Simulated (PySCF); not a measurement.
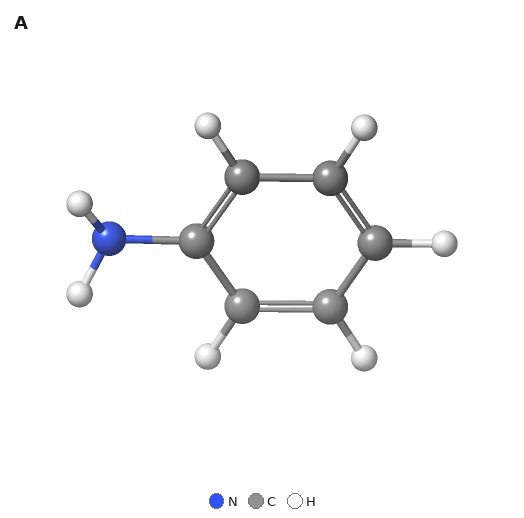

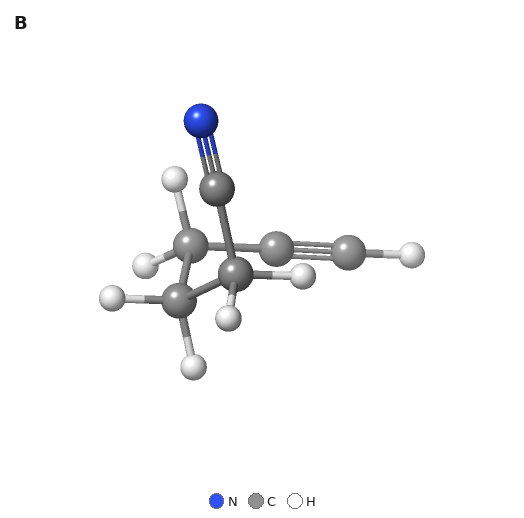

2 stationary structures of one formula. Geometries: PBE0-D3(BJ)/def2-SVP. Electronic energies: PBE0-D3(BJ)/def2-SVP (PySCF 2.14.0), without zero-point energy. No frequency run is at hand to confirm each as a minimum. Each is one conformer, not always the lowest.

Which is lowest in energy, and by how much?

A is lowest; B lies 2.836 eV above it. A is `Nc1ccccc1`, B is `C#CCCCC#N`.

Of two timed runs behind this (PBE0-D3(BJ)/def2-SVP geometry optimisation; inputs of 14 atoms), the shorter needed 32 s of wall time and the longer 38 s, on one thread (processor not recorded).
